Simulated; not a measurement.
## Electronic structure of H$_{5}$NSi···CH$_{4}$ in real space

```yaml
atoms:
  - { symbol: Si, position_ang: [-1.4318, -0.1584, 1.0286] }
  - { symbol: N, position_ang: [0.1287, -0.4994, 1.6723] }
  - { symbol: H, position_ang: [-2.5690, -0.2700, 1.9909] }
  - { symbol: H, position_ang: [-1.4184, 1.2352, 0.5148] }
  - { symbol: H, position_ang: [-1.6879, -1.1182, -0.0758] }
  - { symbol: H, position_ang: [1.2182, 0.0971, -0.8322] }
  - { symbol: C, position_ang: [1.2145, 0.4219, -1.8729] }
  - { symbol: H, position_ang: [0.3652, -1.4480, 1.9164] }
  - { symbol: H, position_ang: [0.5455, 0.1466, 2.3237] }
  - { symbol: H, position_ang: [1.4130, 1.4925, -1.9227] }
  - { symbol: H, position_ang: [0.2391, 0.2155, -2.3139] }
  - { symbol: H, position_ang: [1.9830, -0.1147, -2.4293] }
```

The reactant side of a reaction path; geometry: PBE0-D4/def2-TZVP.

Theory: RKS PBE0-D4/def2-TZVPP.

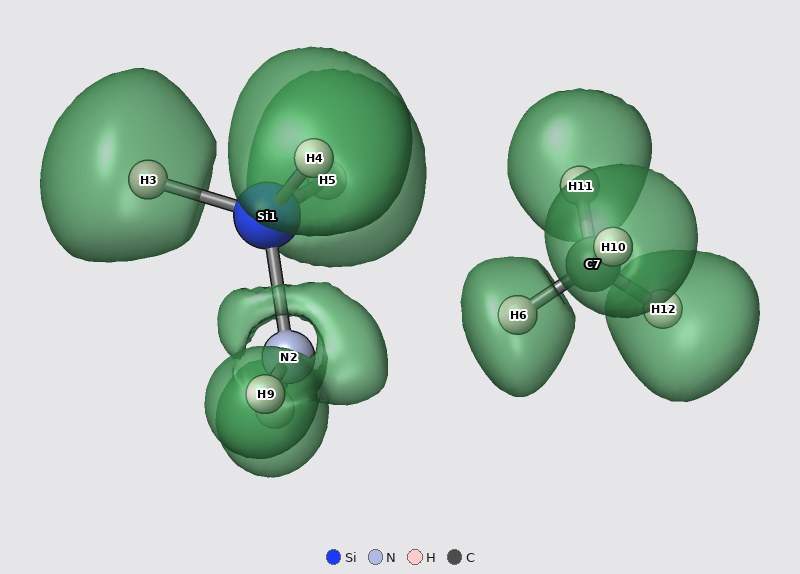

Figure 1. Isosurface of the ELF at 0.8 (green), seen across its widest extent. Only the valence region is drawn (cores and ρ < 0.01 e/Å³ removed).

Q: Identify the bonds, lone pairs and shells in this picture.

A: The surface consists of seven regions around hydrogen nuclei and one joined region spread over several atoms (H, N), in which their bonds and any lone pairs are merged. Along the contacts the grid gives the following. Si1···H6 (3.25 Å): the ELF dips to about 0 between them (a weak contact between the two molecules). Si–N (1.72 Å): the ELF peaks at about 0.90 between the atoms; a shared but strongly polarised pair.

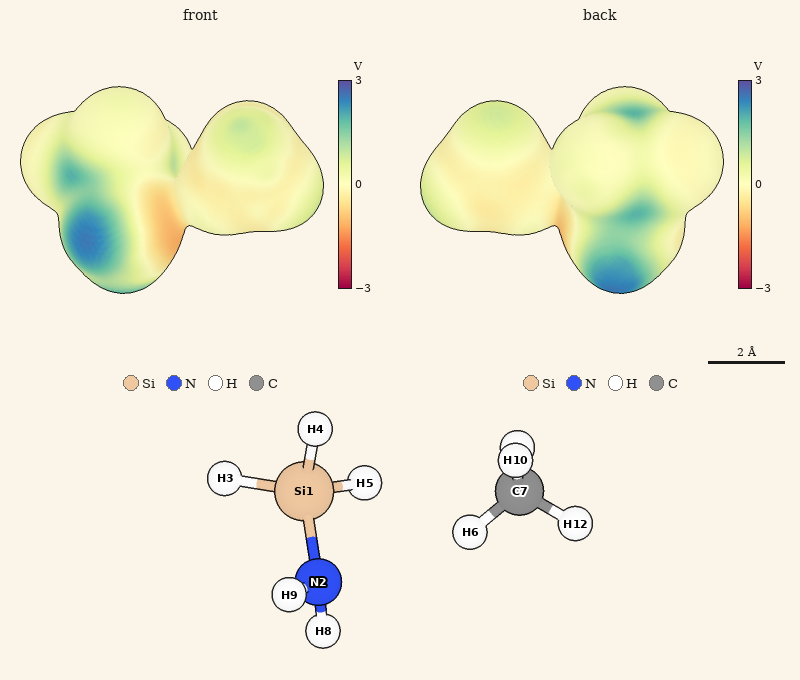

Figure 2. The molecular electrostatic potential painted on the density surface at 0.004 e/bohr³, seen from the front and from behind; red is negative and blue positive. The bare structure is drawn below in the same view.

Q: Which sites attract a positive test charge, and which a negative one?

A: A positive charge is drawn to the negative regions and a negative charge to the positive ones. The most negative region (about −1.1 V) lies over N2, the most positive (about +2.5 V) over H8 and H9. N2 is a likely acceptor of a hydrogen bond.

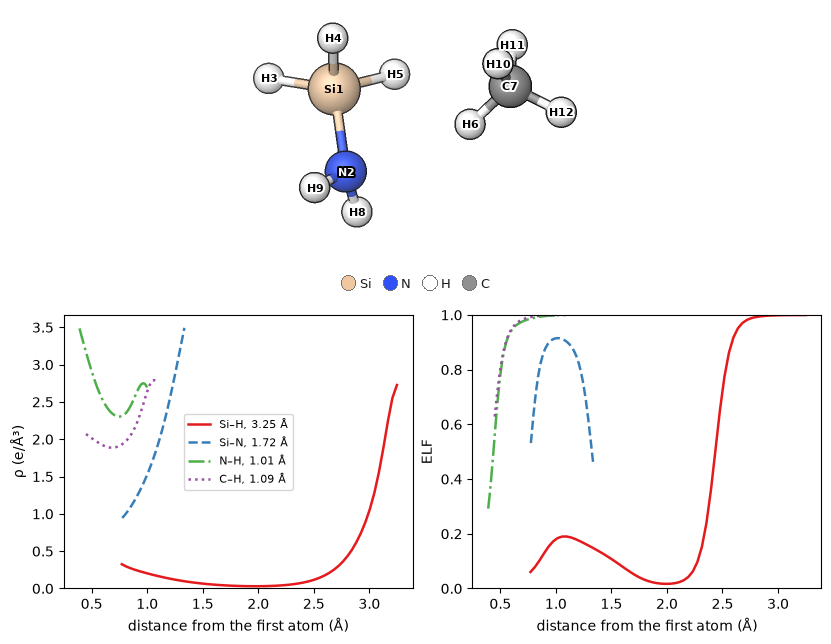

Figure 3. Total electron density and electron localisation function along straight lines between neighbouring atoms. The curves leave out the atomic cores. The structure is drawn too.

Q: What can be read from the curves?

A: Si1···H6 (3.25 Å): the density falls to about 0.03 e/Å³ on the way; the ELF dips to about 0 between them; a weak contact between the two molecules.
Si–N (1.72 Å): ρ is about 1.1 e/Å³ halfway; the ELF peaks at about 0.90 between the atoms (a polar covalent bond).
N–H (1.01 Å): ρ is about 2.9 e/Å³ halfway; the ELF climbs to about 1 towards the hydrogen, as it does in any bond to H (a covalent bond by its length).
C–H (1.09 Å): the density is about 2 e/Å³ at the midpoint; the ELF climbs to about 1 towards the hydrogen (a covalent bond by its length).

The PBE0-D4/def2-TZVPP run behind this (12 atoms in its input) took 1.6 s of wall time on 4 threads of Arm Neoverse V1. The command was `dft run in.yaml --threads 4 --pin off --events-out ev --progress --plain --max-ram 9574MiB`. The host was shared, so the time is rough. The program was a development build.
